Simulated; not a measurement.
# B$_{2}$FH$_{3}$O$_{2}$ (SMILES OBB(O)F): what the fields show

```xyz
8

O    -0.8127    1.1414    1.1093
B    -0.0484    0.9389    0.0091
B     0.2664   -0.6672   -0.5078
O    -0.5919   -1.3239   -1.3212
F     1.3974   -1.3070   -0.1475
H    -0.9337    2.0755    1.3251
H     0.3964    1.9072   -0.5815
H    -0.2823   -2.2126   -1.5548
```

All numbers below come from RKS B3LYP-D4/def2-SVP.

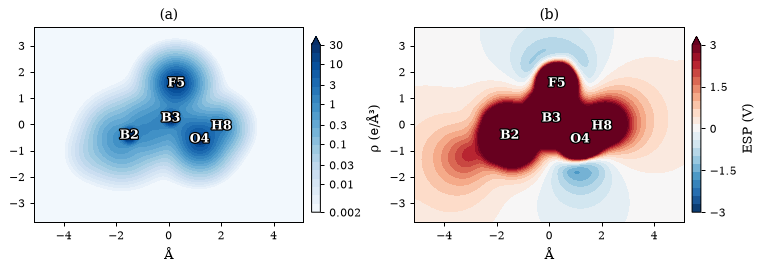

Figure 1. (a) total electron density; (b) molecular electrostatic potential on the plane of atoms O4, B3 and F5.

### Read the bonding off the picture.

Atoms in the plane: B, O, F and H. B–F (1.35 Å): ρ at the midpoint is about 2 e/Å³. B–O (1.35 Å): ρ at the midpoint is about 2.2 e/Å³. B–B (1.72 Å): ρ at the midpoint is about 1.1 e/Å³. O–H (0.97 Å): ρ is about 3.6 e/Å³ halfway. In this plane, outside the dense part of the molecule, the potential is most negative (−1.6 V) near O4.

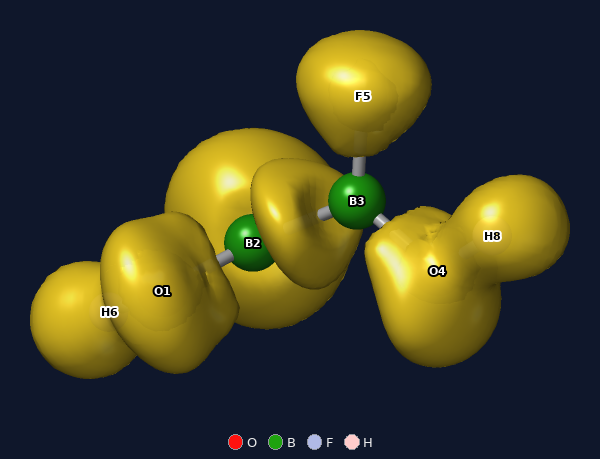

Figure 2. Isosurface of the electron localisation function at 0.75 (yellow), seen at a tilt. Core shells and regions of very low density are left out.

### What do the ELF domains correspond to?

The ELF exceeds this value in one region between bonded B–B atoms (shared pairs), one region around a hydrogen nucleus, one region on F in which the atom's valence shell and bonds are merged and two joined regions spread over several atoms (H, O), in which their bonds and any lone pairs are merged. Profiles from the grid: B–F (1.35 Å): the ELF peaks at about 0.85 between the atoms: a polar covalent bond. B–O (1.35 Å): the ELF peaks at about 0.90 between the atoms (a polar covalent bond).

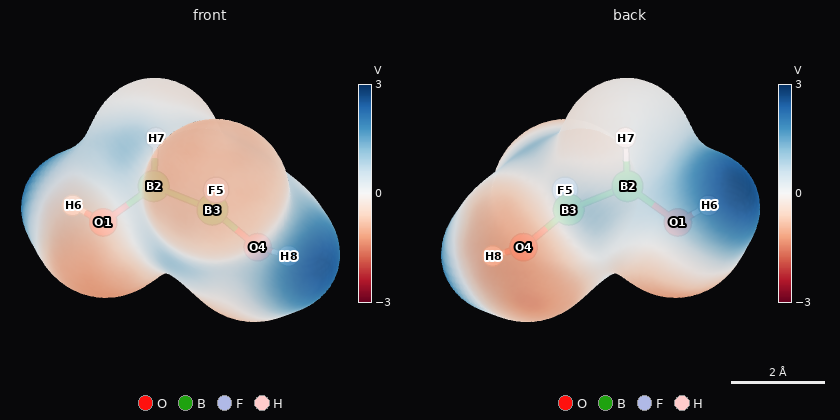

Figure 3. The molecular electrostatic potential painted on the density surface at 0.002 e/bohr³, seen from the front and from behind; red is negative and blue positive.

### Which sites attract a positive test charge, and which a negative one?

A positive charge is drawn to the negative regions and a negative charge to the positive ones. The most negative region (about −1.3 V) lies over O4, the most positive (about +2.6 V) over H6. O4 is a likely acceptor of a hydrogen bond.

The B3LYP-D4/def2-SVP relaxation behind this (8 atoms in its input) needed 78 s of wall time on one thread of Arm Neoverse V2, with a peak memory of 0.16 GiB. The command was `dft run input.yaml --threads 1 --pin off --max-ram 2048MiB --backend cpu --events-out ev --progress --plain --runs-dir out`. The host was shared with other jobs. The program was a development build.
